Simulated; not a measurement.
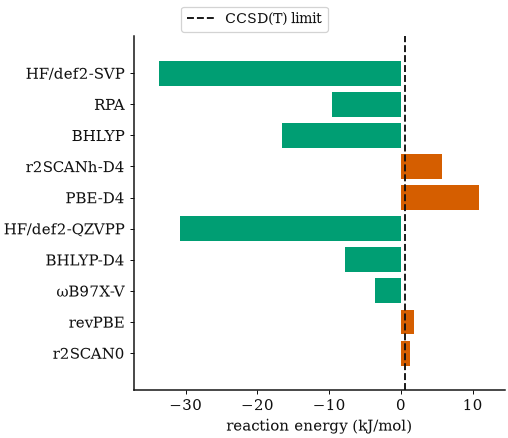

Electronic reaction energy of BPH₄S (PBS) + H₂ ([H][H]) → PH₃ (P) + BH₃S (BS) (SMILES in brackets) at several levels (functionals in def2-TZVPP unless a basis is named), isolated molecules at PBE0-D4 triple-zeta geometries, minima by their frequencies, no zero-point or thermal terms. The line is frozen-core CCSD(T) at the basis limit (MP2 extrapolated from triple and quadruple zeta, plus CCSD(T) less MP2 in a smaller set). RPA holds a correlation term that converges slowly with the basis, so part of the distance to the limit is basis error. No dispersion term is added to BHLYP, revPBE and r2SCAN0. The distance of HF/def2-SVP to the limit includes basis error. The limit lies 4.5 kJ/mol from CCSD(T)/def2-TZVPP, so the line itself is uncertain by a part of that.

> What range do the values span, the line included?

From −33.7 kJ/mol (HF/def2-SVP) to 10.9 kJ/mol (PBE-D4).

> Give the values.

| level | kJ/mol | less CCSD(T) limit |
| --- | --- | --- |
| HF/def2-SVP | −33.7 | −34.2 |
| RPA | −9.6 | −10.1 |
| BHLYP | −16.5 | −17.1 |
| r2SCANh-D4 | 5.7 | 5.2 |
| PBE-D4 | 10.9 | 10.4 |
| HF/def2-QZVPP | −30.7 | −31.3 |
| BHLYP-D4 | −7.8 | −8.3 |
| ωB97X-V | −3.6 | −4.1 |
| revPBE | 1.9 | 1.3 |
| r2SCAN0 | 1.3 | 0.8 |
| CCSD(T) limit | 0.5 | 0.0 |
